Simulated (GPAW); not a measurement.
# Ta chain with one S atom in line: one junction, four ways to compute it

The conductance of a Ta chain with one S atom in line at zero bias, for electrons of each energy, on one geometry (GPAW), by PBE and DZP basis; PBE and SZP basis; PBE and SZ basis; revPBE and DZP basis. SZ, SZP and DZP are atomic-orbital bases of growing size. The atoms stand where they were built, without relaxation. Spin–orbit coupling is left out. Both spins are treated alike.

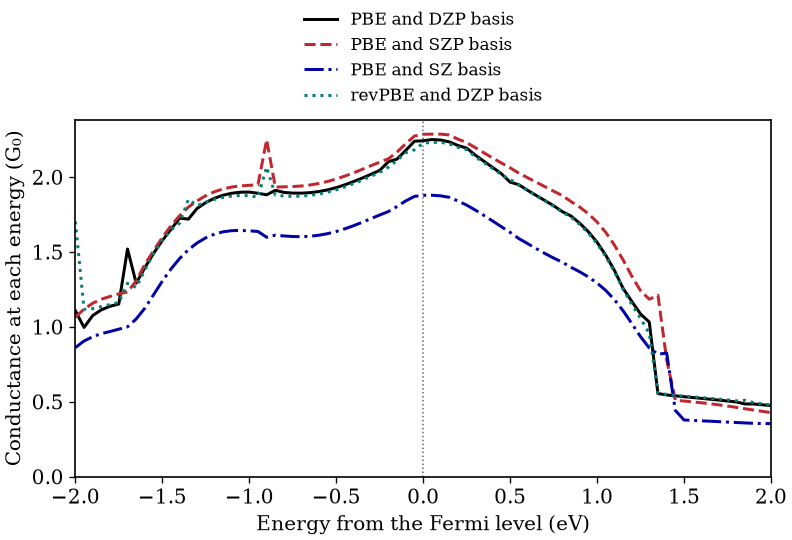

| run | conductance at the Fermi level (G₀ = 2e²/h) |
| --- | --- |
| PBE and DZP basis | 2.24 |
| PBE and SZP basis | 2.29 |
| PBE and SZ basis | 1.88 |
| revPBE and DZP basis | 2.23 |

At the Fermi level the conductances lie within 22 % of each other. The largest difference from the first one anywhere in the window is 0.66 G₀. Peaks and dips narrower than the step between energies can be missed or misdrawn.

Wall times in the study that this comes from, which may hold more runs than are used here (GPAW, transmission, Ta14S, 15 atoms, k-mesh 1×1×2, transverse mesh 1×1), all on 1 thread of Arm Neoverse V2, shared host:

| level | basis | wall time |
| --- | --- | --- |
| PBE, LCAO | dzp | 2.5 min |
| PBE, LCAO | szp(dzp) | 97 s |
| PBE, LCAO | sz(dzp) | 68 s |
| revPBE, LCAO | dzp | 2.4 min |
